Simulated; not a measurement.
**Molecular dynamics of Si2H6O2F2 (part 1 of 5)**

The run: molecular dynamics of Si2H6O2F2. Method and program: RKS CAM-B3LYP/6-31G.

It belongs to a series of runs on one base structure; here: dynamics from the highest image of the converged band. Figures and captions count atoms from 1; the log counts them from 0 in places.

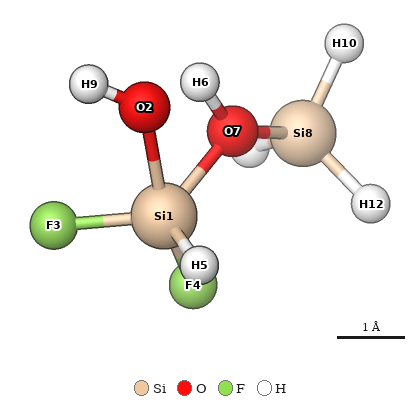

Figure 1. The starting structure (ball-and-stick view, seen at a tilt; atoms are numbered from 1 in the order of the input). Bond lengths as drawn: F–Si 1.69 to 1.72 Å, H–O 0.96 to 1.16 Å, H–Si 1.48 to 1.49 Å and O–Si 1.75 to 1.88 Å.

### The input
```yaml
crystal:
  periodic: [false, false, false]
  atoms:
    - { symbol: Si, position_ang: [0.2135, -0.57339, -1.182483] }
    - { symbol: O, position_ang: [1.343486, 0.9233, -1.268369] }
    - { symbol: F, position_ang: [1.550847, -1.586185, -1.394384] }
    - { symbol: F, position_ang: [-0.747813, -1.779194, -0.42792] }
    - { symbol: H, position_ang: [-0.583467, -0.288882, -2.394044] }
    - { symbol: H, position_ang: [0.791345, 1.133619, -0.127536] }
    - { symbol: O, position_ang: [-0.041343, 0.444775, 0.30653] }
    - { symbol: Si, position_ang: [-1.01511, 0.213076, 1.736794] }
    - { symbol: H, position_ang: [2.256073, 0.947596, -1.580028] }
    - { symbol: H, position_ang: [-0.848168, 1.48855, 2.497047] }
    - { symbol: H, position_ang: [-0.489995, -0.941429, 2.514754] }
    - { symbol: H, position_ang: [-2.429457, 0.018165, 1.319738] }
basis:
  gaussian: { orbitals: "6-31G" }
hamiltonian:
  xc: cam_b3lyp
md:
  timestep: 0.5
  n_steps: 200
  ensemble: nve
  temperature: 100.0
  initial_velocities: maxwell_boltzmann
  seed: 11109
```

Run on 2 threads of Arm Neoverse N1, 24 GiB of memory available, shared host.

Launch command:
```bash
dft run input.yaml --threads 2 --pin off --max-ram 3072MiB --backend cpu --events-out ev --progress --plain --runs-dir out
```

### The program's output
```
Engine: dft, aarch64-unknown-linux-gnu
Functional definition: CAM-B3LYP
  parameter alpha = 0.19
  parameter beta = 0.46
  parameter omega = 0.33/bohr
  parameter ac = 0.81
  exchange = (1 - alpha - beta)*b88_x + beta*b88_x_sr(omega) + alpha*exact_x + beta*exact_x_lr(omega)
  correlation = (1 - ac)*vwn5_c + ac*lyp_c
875 factors; integrals over basis functions are off by at most 1.6e-4 eV
402 factors; integrals over basis functions are off by at most 4.0e-7 eV
mean field evaluation 1: about -25369.4320 eV, gradient 6.7e1 eV
mean field evaluation 2: about -25366.4109 eV, gradient 8.2e1 eV
mean field evaluation 4: about -25377.0933 eV, gradient 2.4e0 eV
mean field evaluation 8: about -25377.0961 eV, gradient 9.2e-2 eV
mean field evaluation 16: about -25377.0961 eV, gradient 1.3e-5 eV
mean field -25377.09609947 eV, -932.5910804419 hartree, gradient 1.3e-5 eV, S^2 0.000000; 0 other end points of the search recorded, 0 dependent functions left out
the calculation of the forces begins
reference -25377.09623404 eV, -932.5910853872 hartree; 34, 34 occupied and 40, 40 virtual orbitals, 875 factors
md step     0: t =     0.00 fs  T =   100.0 K  F+E_penalty+E_count = -25377.09609947 eV  E_kin = 0.129260 eV  conserved = -25376.96683947 eV  (26 SCF iters)
these checks for a lower state are left out or cut short: starts, cluster_reference, orbital_swaps, neighbouring_geometries, increment
875 factors; integrals over basis functions are off by at most 1.6e-4 eV
402 factors; integrals over basis functions are off by at most 4.0e-7 eV
mean field -25377.09388390 eV, -932.5909990213 hartree, gradient 9.8e-6 eV, S^2 0.000000; 0 other end points of the search recorded, 0 dependent functions left out
the calculation of the forces begins
reference -25377.09401848 eV, -932.5910039669 hartree; 34, 34 occupied and 40, 40 virtual orbitals, 875 factors
md step     1: t =     0.50 fs  T =    98.3 K  F+E_penalty+E_count = -25377.09388390 eV  E_kin = 0.127080 eV  conserved = -25376.96680409 eV  (24 SCF iters)
[... from here on the SCF iterations and repeated set-up lines of each step are left out, up to the last step ...]
md step     2: t =     1.00 fs  T =    93.6 K  F+E_penalty+E_count = -25377.08764800 eV  E_kin = 0.120933 eV  conserved = -25376.96671469 eV  (23 SCF iters)
md step     3: t =     1.50 fs  T =    86.8 K  F+E_penalty+E_count = -25377.07877604 eV  E_kin = 0.112177 eV  conserved = -25376.96659938 eV  (24 SCF iters)
md step     4: t =     2.00 fs  T =    79.4 K  F+E_penalty+E_count = -25377.06906879 eV  E_kin = 0.102579 eV  conserved = -25376.96648992 eV  (24 SCF iters)
md step     5: t =     2.50 fs  T =    72.6 K  F+E_penalty+E_count = -25377.06024283 eV  E_kin = 0.093832 eV  conserved = -25376.96641125 eV  (23 SCF iters)
md step     6: t =     3.00 fs  T =    67.4 K  F+E_penalty+E_count = -25377.05353257 eV  E_kin = 0.087156 eV  conserved = -25376.96637645 eV  (23 SCF iters)
md step     7: t =     3.50 fs  T =    64.3 K  F+E_penalty+E_count = -25377.04949514 eV  E_kin = 0.083114 eV  conserved = -25376.96638134 eV  (23 SCF iters)
md step     8: t =     4.00 fs  T =    63.2 K  F+E_penalty+E_count = -25377.04806662 eV  E_kin = 0.081657 eV  conserved = -25376.96640960 eV  (23 SCF iters)
md step     9: t =     4.50 fs  T =    63.7 K  F+E_penalty+E_count = -25377.04881852 eV  E_kin = 0.082379 eV  conserved = -25376.96643917 eV  (29 SCF iters)
md step    10: t =     5.00 fs  T =    65.6 K  F+E_penalty+E_count = -25377.05129764 eV  E_kin = 0.084844 eV  conserved = -25376.96645375 eV  (29 SCF iters)
md step    11: t =     5.50 fs  T =    68.7 K  F+E_penalty+E_count = -25377.05527476 eV  E_kin = 0.088823 eV  conserved = -25376.96645171 eV  (29 SCF iters)
md step    12: t =     6.00 fs  T =    73.0 K  F+E_penalty+E_count = -25377.06076637 eV  E_kin = 0.094319 eV  conserved = -25376.96644687 eV  (29 SCF iters)
md step    13: t =     6.50 fs  T =    78.4 K  F+E_penalty+E_count = -25377.06782782 eV  E_kin = 0.101371 eV  conserved = -25376.96645723 eV  (30 SCF iters)
md step    14: t =     7.00 fs  T =    84.9 K  F+E_penalty+E_count = -25377.07629047 eV  E_kin = 0.109801 eV  conserved = -25376.96648921 eV  (30 SCF iters)
md step    15: t =     7.50 fs  T =    92.2 K  F+E_penalty+E_count = -25377.08567758 eV  E_kin = 0.119148 eV  conserved = -25376.96652924 eV  (28 SCF iters)
md step    16: t =     8.00 fs  T =    99.7 K  F+E_penalty+E_count = -25377.09541203 eV  E_kin = 0.128859 eV  conserved = -25376.96655353 eV  (29 SCF iters)
md step    17: t =     8.50 fs  T =   107.3 K  F+E_penalty+E_count = -25377.10518812 eV  E_kin = 0.138643 eV  conserved = -25376.96654556 eV  (29 SCF iters)
md step    18: t =     9.00 fs  T =   115.1 K  F+E_penalty+E_count = -25377.11524042 eV  E_kin = 0.148731 eV  conserved = -25376.96650930 eV  (29 SCF iters)
md step    19: t =     9.50 fs  T =   123.6 K  F+E_penalty+E_count = -25377.12629559 eV  E_kin = 0.159823 eV  conserved = -25376.96647236 eV  (26 SCF iters)
md step    20: t =    10.00 fs  T =   133.6 K  F+E_penalty+E_count = -25377.13917345 eV  E_kin = 0.172700 eV  conserved = -25376.96647341 eV  (28 SCF iters)
md step    21: t =    10.50 fs  T =   145.2 K  F+E_penalty+E_count = -25377.15421108 eV  E_kin = 0.187667 eV  conserved = -25376.96654363 eV  (30 SCF iters)
md step    22: t =    11.00 fs  T =   157.9 K  F+E_penalty+E_count = -25377.17080021 eV  E_kin = 0.204115 eV  conserved = -25376.96668502 eV  (30 SCF iters)
md step    23: t =    11.50 fs  T =   170.6 K  F+E_penalty+E_count = -25377.18735720 eV  E_kin = 0.220502 eV  conserved = -25376.96685509 eV  (30 SCF iters)
md step    24: t =    12.00 fs  T =   181.8 K  F+E_penalty+E_count = -25377.20192912 eV  E_kin = 0.234955 eV  conserved = -25376.96697382 eV  (30 SCF iters)
md step    25: t =    12.50 fs  T =   190.6 K  F+E_penalty+E_count = -25377.21331185 eV  E_kin = 0.246345 eV  conserved = -25376.96696684 eV  (29 SCF iters)
md step    26: t =    13.00 fs  T =   197.5 K  F+E_penalty+E_count = -25377.22205343 eV  E_kin = 0.255224 eV  conserved = -25376.96682943 eV  (30 SCF iters)
md step    27: t =    13.50 fs  T =   204.0 K  F+E_penalty+E_count = -25377.23041847 eV  E_kin = 0.263753 eV  conserved = -25376.96666556 eV  (30 SCF iters)
md step    28: t =    14.00 fs  T =   212.1 K  F+E_penalty+E_count = -25377.24085106 eV  E_kin = 0.274222 eV  conserved = -25376.96662880 eV  (30 SCF iters)
md step    29: t =    14.50 fs  T =   222.1 K  F+E_penalty+E_count = -25377.25381448 eV  E_kin = 0.287023 eV  conserved = -25376.96679155 eV  (29 SCF iters)
md step    30: t =    15.00 fs  T =   231.9 K  F+E_penalty+E_count = -25377.26682273 eV  E_kin = 0.299750 eV  conserved = -25376.96707273 eV  (30 SCF iters)
md step    31: t =    15.50 fs  T =   238.6 K  F+E_penalty+E_count = -25377.27565559 eV  E_kin = 0.308353 eV  conserved = -25376.96730217 eV  (30 SCF iters)
md step    32: t =    16.00 fs  T =   239.4 K  F+E_penalty+E_count = -25377.27685938 eV  E_kin = 0.309512 eV  conserved = -25376.96734713 eV  (29 SCF iters)
md step    33: t =    16.50 fs  T =   234.1 K  F+E_penalty+E_count = -25377.26975709 eV  E_kin = 0.302578 eV  conserved = -25376.96717867 eV  (29 SCF iters)
md step    34: t =    17.00 fs  T =   224.4 K  F+E_penalty+E_count = -25377.25695112 eV  E_kin = 0.290093 eV  conserved = -25376.96685767 eV  (30 SCF iters)
md step    35: t =    17.50 fs  T =   214.3 K  F+E_penalty+E_count = -25377.24344666 eV  E_kin = 0.276959 eV  conserved = -25376.96648752 eV  (30 SCF iters)
md step    36: t =    18.00 fs  T =   208.0 K  F+E_penalty+E_count = -25377.23505671 eV  E_kin = 0.268881 eV  conserved = -25376.96617620 eV  (30 SCF iters)
md step    37: t =    18.50 fs  T =   209.4 K  F+E_penalty+E_count = -25377.23669255 eV  E_kin = 0.270680 eV  conserved = -25376.96601291 eV  (27 SCF iters)
md step    38: t =    19.00 fs  T =   220.4 K  F+E_penalty+E_count = -25377.25093159 eV  E_kin = 0.284877 eV  conserved = -25376.96605486 eV  (24 SCF iters)
md step    39: t =    19.50 fs  T =   240.4 K  F+E_penalty+E_count = -25377.27710160 eV  E_kin = 0.310785 eV  conserved = -25376.96631701 eV  (28 SCF iters)
md step    40: t =    20.00 fs  T =   266.4 K  F+E_penalty+E_count = -25377.31107559 eV  E_kin = 0.344318 eV  conserved = -25376.96675807 eV  (30 SCF iters)
md step    41: t =    20.50 fs  T =   293.0 K  F+E_penalty+E_count = -25377.34599993 eV  E_kin = 0.378735 eV  conserved = -25376.96726510 eV  (29 SCF iters)
md step    42: t =    21.00 fs  T =   314.5 K  F+E_penalty+E_count = -25377.37415028 eV  E_kin = 0.406494 eV  conserved = -25376.96765615 eV  (29 SCF iters)
md step    43: t =    21.50 fs  T =   326.5 K  F+E_penalty+E_count = -25377.38978679 eV  E_kin = 0.422053 eV  conserved = -25376.96773409 eV  (29 SCF iters)
md step    44: t =    22.00 fs  T =   328.5 K  F+E_penalty+E_count = -25377.39206810 eV  E_kin = 0.424651 eV  conserved = -25376.96741758 eV  (29 SCF iters)
md step    45: t =    22.50 fs  T =   324.3 K  F+E_penalty+E_count = -25377.38607184 eV  E_kin = 0.419201 eV  conserved = -25376.96687062 eV  (30 SCF iters)
md step    46: t =    23.00 fs  T =   320.0 K  F+E_penalty+E_count = -25377.38015276 eV  E_kin = 0.413693 eV  conserved = -25376.96645950 eV  (30 SCF iters)
md step    47: t =    23.50 fs  T =   320.3 K  F+E_penalty+E_count = -25377.38048173 eV  E_kin = 0.414012 eV  conserved = -25376.96646997 eV  (30 SCF iters)
md step    48: t =    24.00 fs  T =   325.0 K  F+E_penalty+E_count = -25377.38689180 eV  E_kin = 0.420046 eV  conserved = -25376.96684558 eV  (30 SCF iters)
md step    49: t =    24.50 fs  T =   329.9 K  F+E_penalty+E_count = -25377.39367508 eV  E_kin = 0.426411 eV  conserved = -25376.96726427 eV  (30 SCF iters)
md step    50: t =    25.00 fs  T =   330.2 K  F+E_penalty+E_count = -25377.39427966 eV  E_kin = 0.426837 eV  conserved = -25376.96744315 eV  (30 SCF iters)
md step    51: t =    25.50 fs  T =   323.6 K  F+E_penalty+E_count = -25377.38563529 eV  E_kin = 0.418322 eV  conserved = -25376.96731336 eV  (30 SCF iters)
md step    52: t =    26.00 fs  T =   311.3 K  F+E_penalty+E_count = -25377.36941273 eV  E_kin = 0.402437 eV  conserved = -25376.96697566 eV  (29 SCF iters)
md step    53: t =    26.50 fs  T =   297.1 K  F+E_penalty+E_count = -25377.35064717 eV  E_kin = 0.384066 eV  conserved = -25376.96658133 eV  (30 SCF iters)
md step    54: t =    27.00 fs  T =   285.6 K  F+E_penalty+E_count = -25377.33541323 eV  E_kin = 0.369153 eV  conserved = -25376.96626056 eV  (29 SCF iters)
md step    55: t =    27.50 fs  T =   280.5 K  F+E_penalty+E_count = -25377.32872504 eV  E_kin = 0.362623 eV  conserved = -25376.96610244 eV  (24 SCF iters)
md step    56: t =    28.00 fs  T =   283.9 K  F+E_penalty+E_count = -25377.33306956 eV  E_kin = 0.366917 eV  conserved = -25376.96615265 eV  (27 SCF iters)
md step    57: t =    28.50 fs  T =   294.9 K  F+E_penalty+E_count = -25377.34764033 eV  E_kin = 0.381225 eV  conserved = -25376.96641559 eV  (24 SCF iters)
md step    58: t =    29.00 fs  T =   310.6 K  F+E_penalty+E_count = -25377.36830907 eV  E_kin = 0.401471 eV  conserved = -25376.96683810 eV  (29 SCF iters)
md step    59: t =    29.50 fs  T =   325.9 K  F+E_penalty+E_count = -25377.38852625 eV  E_kin = 0.421227 eV  conserved = -25376.96729934 eV  (30 SCF iters)
md step    60: t =    30.00 fs  T =   335.5 K  F+E_penalty+E_count = -25377.40132060 eV  E_kin = 0.433709 eV  conserved = -25376.96761129 eV  (30 SCF iters)
md step    61: t =    30.50 fs  T =   336.3 K  F+E_penalty+E_count = -25377.40223862 eV  E_kin = 0.434654 eV  conserved = -25376.96758497 eV  (29 SCF iters)
md step    62: t =    31.00 fs  T =   328.8 K  F+E_penalty+E_count = -25377.39211679 eV  E_kin = 0.424945 eV  conserved = -25376.96717138 eV  (29 SCF iters)
md step    63: t =    31.50 fs  T =   318.0 K  F+E_penalty+E_count = -25377.37759003 eV  E_kin = 0.411009 eV  conserved = -25376.96658095 eV  (30 SCF iters)
md step    64: t =    32.00 fs  T =   310.7 K  F+E_penalty+E_count = -25377.36775792 eV  E_kin = 0.401559 eV  conserved = -25376.96619939 eV  (29 SCF iters)
md step    65: t =    32.50 fs  T =   311.1 K  F+E_penalty+E_count = -25377.36844627 eV  E_kin = 0.402165 eV  conserved = -25376.96628111 eV  (24 SCF iters)
md step    66: t =    33.00 fs  T =   318.5 K  F+E_penalty+E_count = -25377.37847897 eV  E_kin = 0.411748 eV  conserved = -25376.96673100 eV  (30 SCF iters)
md step    67: t =    33.50 fs  T =   327.8 K  F+E_penalty+E_count = -25377.39100831 eV  E_kin = 0.423778 eV  conserved = -25376.96723035 eV  (29 SCF iters)
md step    68: t =    34.00 fs  T =   333.2 K  F+E_penalty+E_count = -25377.39821294 eV  E_kin = 0.430698 eV  conserved = -25376.96751457 eV  (29 SCF iters)
md step    69: t =    34.50 fs  T =   331.0 K  F+E_penalty+E_count = -25377.39540181 eV  E_kin = 0.427898 eV  conserved = -25376.96750346 eV  (30 SCF iters)
md step    70: t =    35.00 fs  T =   321.2 K  F+E_penalty+E_count = -25377.38243838 eV  E_kin = 0.415177 eV  conserved = -25376.96726093 eV  (29 SCF iters)
md step    71: t =    35.50 fs  T =   306.3 K  F+E_penalty+E_count = -25377.36289225 eV  E_kin = 0.395981 eV  conserved = -25376.96691114 eV  (29 SCF iters)
md step    72: t =    36.00 fs  T =   290.5 K  F+E_penalty+E_count = -25377.34213033 eV  E_kin = 0.375547 eV  conserved = -25376.96658313 eV  (29 SCF iters)
md step    73: t =    36.50 fs  T =   277.6 K  F+E_penalty+E_count = -25377.32525889 eV  E_kin = 0.358878 eV  conserved = -25376.96638081 eV  (30 SCF iters)
md step    74: t =    37.00 fs  T =   270.1 K  F+E_penalty+E_count = -25377.31543725 eV  E_kin = 0.349070 eV  conserved = -25376.96636748 eV  (23 SCF iters)
md step    75: t =    37.50 fs  T =   267.9 K  F+E_penalty+E_count = -25377.31285849 eV  E_kin = 0.346305 eV  conserved = -25376.96655360 eV  (24 SCF iters)
md step    76: t =    38.00 fs  T =   269.0 K  F+E_penalty+E_count = -25377.31461557 eV  E_kin = 0.347731 eV  conserved = -25376.96688502 eV  (26 SCF iters)
md step    77: t =    38.50 fs  T =   269.5 K  F+E_penalty+E_count = -25377.31564045 eV  E_kin = 0.348408 eV  conserved = -25376.96723201 eV  (29 SCF iters)
md step    78: t =    39.00 fs  T =   265.7 K  F+E_penalty+E_count = -25377.31079464 eV  E_kin = 0.343383 eV  conserved = -25376.96741211 eV  (29 SCF iters)
md step    79: t =    39.50 fs  T =   255.6 K  F+E_penalty+E_count = -25377.29769842 eV  E_kin = 0.330431 eV  conserved = -25376.96726758 eV  (29 SCF iters)
md step    80: t =    40.00 fs  T =   241.5 K  F+E_penalty+E_count = -25377.27901877 eV  E_kin = 0.312222 eV  conserved = -25376.96679715 eV  (29 SCF iters)
md step    81: t =    40.50 fs  T =   229.0 K  F+E_penalty+E_count = -25377.26227082 eV  E_kin = 0.296032 eV  conserved = -25376.96623839 eV  (30 SCF iters)
md step    82: t =    41.00 fs  T =   224.5 K  F+E_penalty+E_count = -25377.25611485 eV  E_kin = 0.290168 eV  conserved = -25376.96594708 eV  (23 SCF iters)
md step    83: t =    41.50 fs  T =   231.2 K  F+E_penalty+E_count = -25377.26502723 eV  E_kin = 0.298905 eV  conserved = -25376.96612232 eV  (23 SCF iters)
md step    84: t =    42.00 fs  T =   247.3 K  F+E_penalty+E_count = -25377.28633202 eV  E_kin = 0.319681 eV  conserved = -25376.96665100 eV  (24 SCF iters)
md step    85: t =    42.50 fs  T =   266.6 K  F+E_penalty+E_count = -25377.31182409 eV  E_kin = 0.344589 eV  conserved = -25376.96723515 eV  (30 SCF iters)
md step    86: t =    43.00 fs  T =   282.1 K  F+E_penalty+E_count = -25377.33225102 eV  E_kin = 0.364636 eV  conserved = -25376.96761533 eV  (30 SCF iters)
md step    87: t =    43.50 fs  T =   289.1 K  F+E_penalty+E_count = -25377.34135919 eV  E_kin = 0.373671 eV  conserved = -25376.96768815 eV  (29 SCF iters)
md step    88: t =    44.00 fs  T =   286.4 K  F+E_penalty+E_count = -25377.33767076 eV  E_kin = 0.370183 eV  conserved = -25376.96748744 eV  (29 SCF iters)
md step    89: t =    44.50 fs  T =   276.1 K  F+E_penalty+E_count = -25377.32407196 eV  E_kin = 0.356944 eV  conserved = -25376.96712845 eV  (30 SCF iters)
md step    90: t =    45.00 fs  T =   262.5 K  F+E_penalty+E_count = -25377.30604758 eV  E_kin = 0.339296 eV  conserved = -25376.96675188 eV  (29 SCF iters)
md step    91: t =    45.50 fs  T =   249.9 K  F+E_penalty+E_count = -25377.28944843 eV  E_kin = 0.322966 eV  conserved = -25376.96648284 eV  (23 SCF iters)
md step    92: t =    46.00 fs  T =   241.4 K  F+E_penalty+E_count = -25377.27847857 eV  E_kin = 0.312074 eV  conserved = -25376.96640439 eV  (24 SCF iters)
md step    93: t =    46.50 fs  T =   238.1 K  F+E_penalty+E_count = -25377.27436401 eV  E_kin = 0.307824 eV  conserved = -25376.96654003 eV  (29 SCF iters)
md step    94: t =    47.00 fs  T =   238.4 K  F+E_penalty+E_count = -25377.27500988 eV  E_kin = 0.308171 eV  conserved = -25376.96683864 eV  (30 SCF iters)
md step    95: t =    47.50 fs  T =   238.8 K  F+E_penalty+E_count = -25377.27587454 eV  E_kin = 0.308706 eV  conserved = -25376.96716815 eV  (26 SCF iters)
md step    96: t =    48.00 fs  T =   235.8 K  F+E_penalty+E_count = -25377.27209985 eV  E_kin = 0.304757 eV  conserved = -25376.96734250 eV  (29 SCF iters)
md step    97: t =    48.50 fs  T =   227.6 K  F+E_penalty+E_count = -25377.26137328 eV  E_kin = 0.294160 eV  conserved = -25376.96721289 eV  (29 SCF iters)
md step    98: t =    49.00 fs  T =   216.1 K  F+E_penalty+E_count = -25377.24607847 eV  E_kin = 0.279283 eV  conserved = -25376.96679530 eV  (30 SCF iters)
md step    99: t =    49.50 fs  T =   206.2 K  F+E_penalty+E_count = -25377.23288234 eV  E_kin = 0.266565 eV  conserved = -25376.96631701 eV  (29 SCF iters)
md step   100: t =    50.00 fs  T =   203.6 K  F+E_penalty+E_count = -25377.22923082 eV  E_kin = 0.263154 eV  conserved = -25376.96607670 eV  (30 SCF iters)
md step   101: t =    50.50 fs  T =   210.9 K  F+E_penalty+E_count = -25377.23886049 eV  E_kin = 0.272637 eV  conserved = -25376.96622330 eV  (24 SCF iters)
md step   102: t =    51.00 fs  T =   226.5 K  F+E_penalty+E_count = -25377.25951450 eV  E_kin = 0.292838 eV  conserved = -25376.96667602 eV  (30 SCF iters)
md step   103: t =    51.50 fs  T =   245.2 K  F+E_penalty+E_count = -25377.28410997 eV  E_kin = 0.316897 eV  conserved = -25376.96721315 eV  (30 SCF iters)
md step   104: t =    52.00 fs  T =   260.4 K  F+E_penalty+E_count = -25377.30414213 eV  E_kin = 0.336542 eV  conserved = -25376.96759967 eV  (30 SCF iters)
md step   105: t =    52.50 fs  T =   267.4 K  F+E_penalty+E_count = -25377.31336296 eV  E_kin = 0.345673 eV  conserved = -25376.96768951 eV  (29 SCF iters)
md step   106: t =    53.00 fs  T =   265.1 K  F+E_penalty+E_count = -25377.31011610 eV  E_kin = 0.342639 eV  conserved = -25376.96747747 eV  (30 SCF iters)
md step   107: t =    53.50 fs  T =   255.6 K  F+E_penalty+E_count = -25377.29748408 eV  E_kin = 0.330401 eV  conserved = -25376.96708337 eV  (29 SCF iters)
md step   108: t =    54.00 fs  T =   243.6 K  F+E_penalty+E_count = -25377.28149438 eV  E_kin = 0.314818 eV  conserved = -25376.96667607 eV  (30 SCF iters)
md step   109: t =    54.50 fs  T =   233.7 K  F+E_penalty+E_count = -25377.26848428 eV  E_kin = 0.302081 eV  conserved = -25376.96640290 eV  (30 SCF iters)
```

The CAM-B3LYP/6-31G dynamics run behind this (12 atoms in its input) took 16 min of wall time on 2 threads of Arm Neoverse N1. The machine was shared, and the program was a development build.
